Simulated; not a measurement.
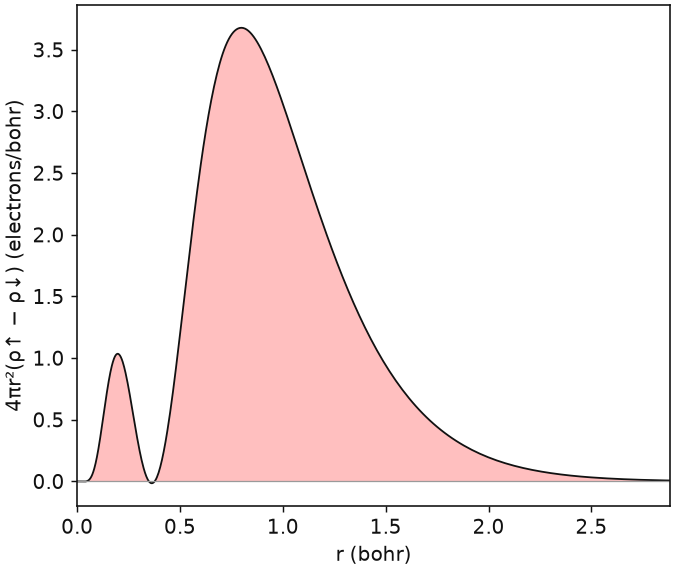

The mendelevium ion Md⁴⁺ in the configuration [Rn] 5f11 (high spin). The calculation used the in-house radial solver at this level: scalar-relativistic Kohn-Sham, BP86, spin-polarised, spherical densities, finite nucleus.

```
Z 101
configuration [Rn] 5f11
relativity scalar-relativistic
functional b88,p86
spin polarised
nucleus finite rms 5.8921 fm
c 137.035999084
```

Launched within a batch that task.json describes:
```bash
python run_ks.py task.json out
```

The plot shows the radial spin density.

Describe it and give its main numbers.

Answer. The curve integrates to 3 unpaired electrons, held by 5f (+3). Its largest value, 3.68 electrons/bohr, lies near r = 0.80 bohr. Regions of the opposite sign are negligible.

Run time: the run behind this needed 0.32 s (wall time) on one thread (processor not recorded).
